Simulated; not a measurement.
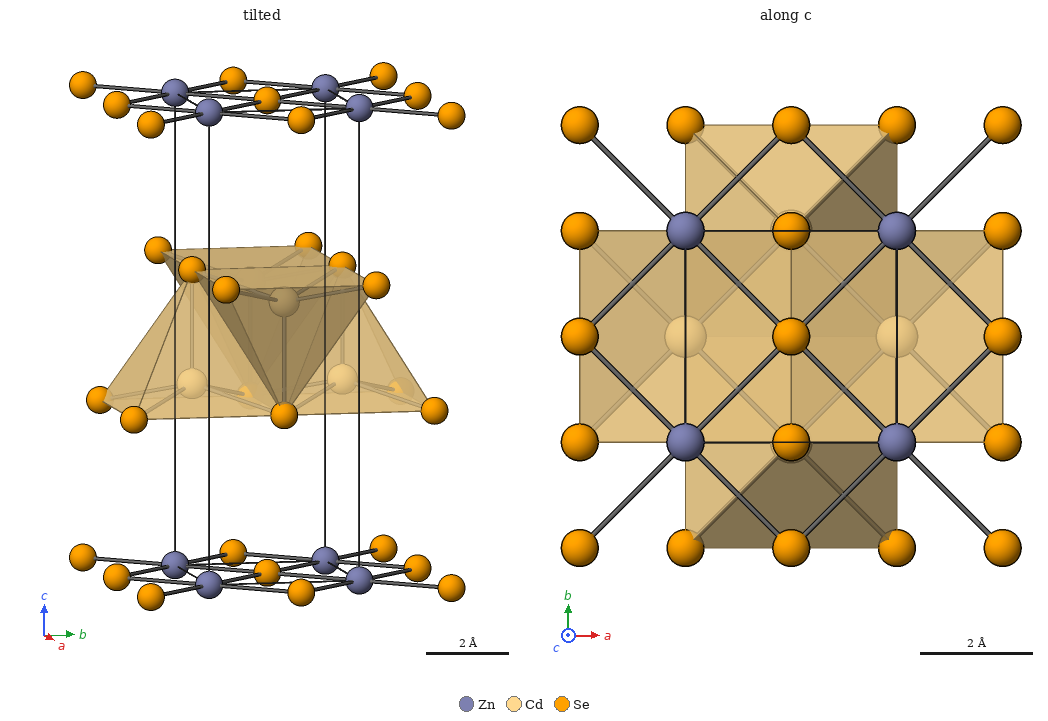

This polyhedral model is shown slightly off an axis and along the c axis. Thin lines show the conventional unit cell, with boundary atoms drawn in all their periodic places. Some atoms of the next cells are drawn as well. Cell: a = 3.80 Å, b = 3.80 Å, c = 11.77 Å, α = 90.00°, β = 90.00°, γ = 90.00°.

Its origin is a structure type filled with these elements by a generator (whether the compound takes this form wasn't checked). Earlier steps of the study, as a rule a relaxation of our own, may have changed the cell and positions, so they can lie some per cent off the listed ones. It went into a calculation with the program.

Question: In words:

Answer: This is ZnCd2Se3. The structure has P-4m2 (No. 115) symmetry and a primitive tetragonal lattice. It has 6 atoms to the cell (1 Zn, 2 Cd, 3 Se). About every Zn there are four Se in a square planar arrangement at about 2.7 Å. Around each Cd lie five Se at about 2.8 Å. Se takes two kinds of site: 2g with five Cd at about 2.8 Å; 1b with four Zn in a square planar arrangement at about 2.7 Å. The bonds build ZnSe and CdSe layers parallel to (001).

Computational set-up: unnamed code, DFT PBE, scalar-relativistic, plane waves, PAW, plane waves up to 420 eV, a 10×10×4 sampling of the Brillouin zone, Gaussian smearing of 0.1 eV, no spin polarisation.

Question: What does the calculation say: metal or gapped?

Answer: A metal: bands cross the Fermi level.

Question: How charged are the atoms, by the Bader scheme?

Answer: Zn +0.70 e; Cd +0.75 e; Se -0.73 e.

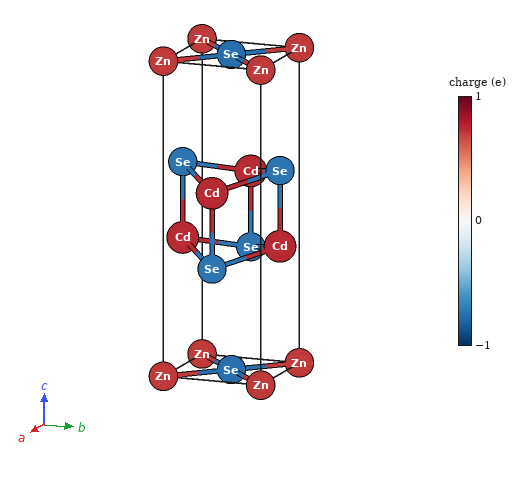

The atoms coloured by those charges. The run's cell of 6 atoms is drawn.

Question: Does this geometry sit at a stationary point of the energy?

Answer: Yes. All forces vanish to within 0.01 eV/Å. The pressure is 0.0 GPa, close to zero.

Timing: the PBE single point behind this (6 atoms in its input) took 6.6 min (wall time) on one thread of Intel Xeon at 2.5 GHz (Skylake/Cascade Lake), with a peak memory of 1.1 GiB. Launch command: `dft run input.yaml --threads 1 --pin off --max-ram 2560MiB --backend cpu --events-out ev --progress --plain --runs-dir out`. The host was shared, and the program was a development build.
